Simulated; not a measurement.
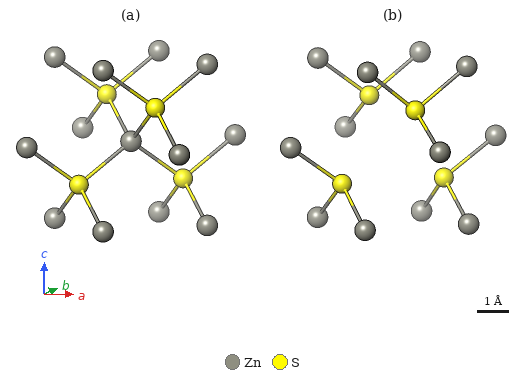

Left: perfect ZnS. Right: the same region with one point defect, after relaxing the atoms in a supercell of 64 sites. A ball-and-stick model of the atoms within 3.8 Å of one point, seen slightly off an axis.

Method: DFT, PBEsol, PAW, plane waves. (plane-wave cutoff 420 eV; k-point mesh 1 × 1 × 1; mesh shifted by (0.25, 0.25, 0.25); collinear spin) Fermi-Dirac smearing of 0.01 eV. The axes drawn are those of the host's conventional cell.

Q: Which defect is it?

A: A zinc atom is taken out (a vacancy).

The charge state of the cell is 0.

Q: What does the relaxation do around it?

A: Around the empty Zn site the host had 4 S at 2.32 Å; after relaxation the nearest atoms are 4 S at 2.14 to 2.27 Å. Of the host's atoms, a sulfur atom moves furthest from its site, by 0.18 Å. The cell's net moment is 1.99 μB.

The PBEsol relaxation behind this (63 atoms in its input) took 10 s (wall time) on one NVIDIA H100 GPU, with 4 threads of AMD EPYC 7R13. The machine was shared, so the time is rough. The program was a development build.
